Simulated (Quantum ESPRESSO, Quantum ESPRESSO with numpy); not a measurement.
## GeCl2 (invented, fluorite type): Seebeck coefficient, 600 K against p-type doping, fitted and tested on a withheld row

System: GeCl2 (invented, fluorite type), 1 Ge and 2 Cl in the cell, space group Fm-3m. Cell as run: a = 4.522, b = 4.522, c = 4.522 Å, angles 60.0, 60.0, 60.0°, 3 atoms. From the study “GeCl2 (invented, fluorite type): band edges, effective masses and transport”.

Method: DFT LDA, scalar-relativistic, plane waves, PseudoDojo norm-conserving pseudopotentials (Quantum ESPRESSO 7.5). Settings shared by all rows: cutoff 78 Ry. Semilocal functionals usually give gaps that are too small, and light masses that are too light along with them. Spin–orbit coupling is left out, which can shift and split bands of the heavier elements. The structure was built on a prototype and is not known to exist; its stability against other structures was not tested.

Mean of the diagonal.

Results; the value marked ? is withheld:

| p-type doping (cm⁻³) | Seebeck coefficient, 600 K (μV/K) |
| --- | --- |
| 1.000e17 | ? |
| 1.000e18 | 712.9 |
| 3.000e18 | 618.2 |
| 1.000e19 | 514.7 |
| 3.000e19 | 420.6 |
| 1.000e20 | 318.8 |
| 3.000e20 | 229.4 |
| 1.000e21 | 142.0 |

Q: Fit the rows given and predict the Seebeck coefficient, 600 K at p-type doping = 1.000e17 cm⁻³.

**Law.** For a non-degenerate semiconductor the Seebeck coefficient moves by (k/e) ln 10 = 198 μV/K for each decade of carriers, a straight line in log10 n. Only rows with |S| over 200 μV/K (a picked bound, near the onset of degeneracy) and past any maximum of |S| are used. In symbols, S = c0 + c1 log10 n, with Seebeck coefficient, 600 K in μV/K.

**Fit.** Least squares on 6 rows: the means are 19.2385 for log10 n and 469.1 for the value; the sums about the means are Sxx = 4.34129 and Sxy = -849.251. So c1 = Sxy/Sxx = -195.622 and c0 = 469.1 − c1 × 19.2385 = 4232.57.

| p-type doping (cm⁻³) | log10 n | computed | fit | computed − fit |
| --- | --- | --- | --- | --- |
| 1.000e18 | 18 | 712.9 | 711.37 | 1.53 |
| 3.000e18 | 18.477 | 618.2 | 618.06 | 0.14 |
| 1.000e19 | 19 | 514.7 | 515.75 | -1.05 |
| 3.000e19 | 19.477 | 420.6 | 422.44 | -1.84 |
| 1.000e20 | 20 | 318.8 | 320.13 | -1.33 |
| 3.000e20 | 20.477 | 229.4 | 226.82 | 2.58 |

The slope is -196 μV/K a decade, 99 % of the non-degenerate 198.

**Prediction.** At p-type doping = 1.000e17 cm⁻³, log10 n = 17, so the law predicts 907.00 μV/K. The computed value is 911.3 μV/K, 4.30 above the prediction (0.5 % of it). The row lies beyond the fitted rows, so this is an extrapolation. The miss is 2.7 times the rms residual of the fit, 1.60.

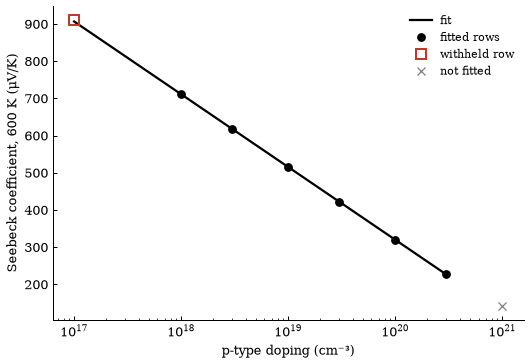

The rows, the fitted law and the withheld row.

Wall times in the study that this comes from, which may hold more runs than are used here (Quantum ESPRESSO's pw.x, LDA, GeCl2, 3 atoms, cutoff 78 Ry), all on 4 MPI ranks of Arm Neoverse V1, shared host:

| run | k-mesh | dense mesh | runs | wall time |
| --- | --- | --- | --- | --- |
| SCF | 6×6×6 | – | 1 | 5.4 s |
| cell relaxation | 8×8×8 | – | 1 | 83 s |
| SCF | 8×8×8 | – | 1 | 19 s |
| states at fixed density | 16×16×16 | 16×16×16 | 1 | 64 s |
| bands at fixed density | – | – | 4 | 8.7 to 73 s each |

Each time is that of one step. Some steps read the files of earlier runs, which need not all be listed here.

[Hosts, paths, dates, database ids (printed as entryN), source tags and the programs' standing remarks are cut or masked in the printed files.]
